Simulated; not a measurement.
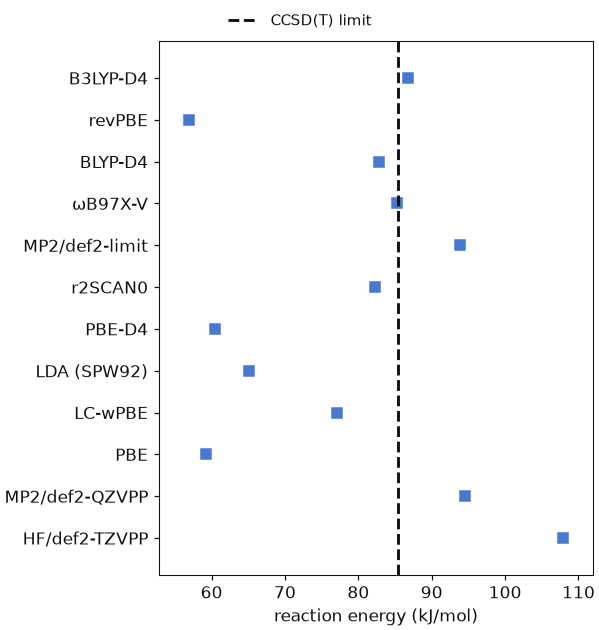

Electronic reaction energy of BSiH₅SO (BO[SiH2]S) + AlH₃ ([AlH3]) → AlSiH₅S ([AlH2][SiH2]S) + BH₃O (BO) (SMILES in brackets) at several levels (functionals in def2-TZVPP unless a basis is named), isolated molecules at PBE0-D4 triple-zeta geometries, minima by their frequencies, no zero-point or thermal terms. The line is frozen-core CCSD(T) at the basis limit (MP2 extrapolated from triple and quadruple zeta, plus CCSD(T) less MP2 in a smaller set). No dispersion term is added to revPBE, r2SCAN0, LC-wPBE and PBE. The distance of MP2/def2-QZVPP to the limit includes basis error.

Q: What do zero-point energy and temperature add?

A: Zero-point change 9.5 kJ/mol; at 298.15 K and 1 bar the CCSD(T) limit plus thermal terms gives an enthalpy of reaction of 95.2 and a free energy of 87.6 kJ/mol (harmonic PBE0-D4 modes, ideal gas).

Q: Give the values.

A:
| level | kJ/mol | less CCSD(T) limit |
| --- | --- | --- |
| B3LYP-D4 | 86.7 | 1.3 |
| revPBE | 56.9 | −28.5 |
| BLYP-D4 | 82.8 | −2.6 |
| ωB97X-V | 85.3 | −0.1 |
| MP2/def2-limit | 93.9 | 8.5 |
| r2SCAN0 | 82.3 | −3.1 |
| PBE-D4 | 60.5 | −24.9 |
| LDA (SPW92) | 65.1 | −20.3 |
| LC-wPBE | 77.1 | −8.3 |
| PBE | 59.2 | −26.2 |
| MP2/def2-QZVPP | 94.5 | 9.1 |
| HF/def2-TZVPP | 108.0 | 22.5 |
| CCSD(T) limit | 85.4 | 0.0 |

Note: one conformer of each flexible molecule.
